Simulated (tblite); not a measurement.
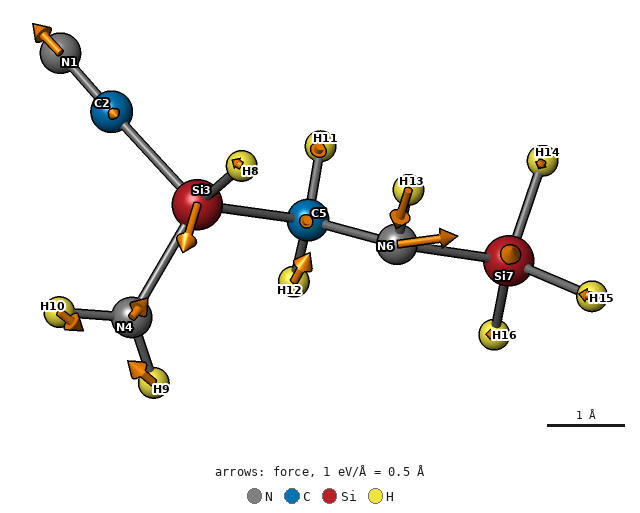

Starting geometry of C2H9N3Si2 with the computed forces as orange arrows. Style: ball-and-stick. Shown at a tilt.

These are results of GFN2-xTB geometry optimisation, gas phase in tblite, not measurements. 

### Is this structure relaxed? If not, where do the atoms go?

It isn't relaxed: the largest force vector, on Si3, is 1.80 eV/Å. The final displacements have little in common with the starting forces (cosine between the two patterns 0.13). The largest move after the best rigid fit is that of H9, 0.99 Å. By element the largest moves are H 0.99 Å, N 0.72 Å, C 0.63 Å, Si 0.43 Å. Some distances before and after: N6–Si7 1.778 → 1.717 Å, N6–H13 1.052 → 1.008 Å, Si3–C5 1.869 → 1.905 Å, C2–Si3 1.835 → 1.870 Å. Bond angles that change, for instance: C5–N6–Si7 112.4° → 124.1°, N4–Si3–H8 108.2° → 117.8°, N4–Si3–C5 114.7° → 106.0°. Among other motions, groups turn about Si3–C5 by about 25°. The energy falls by 11.2 kcal/mol in 120 geometry steps. The run took 1.5 s on 1 thread of Arm Neoverse N1, with other jobs on the host.
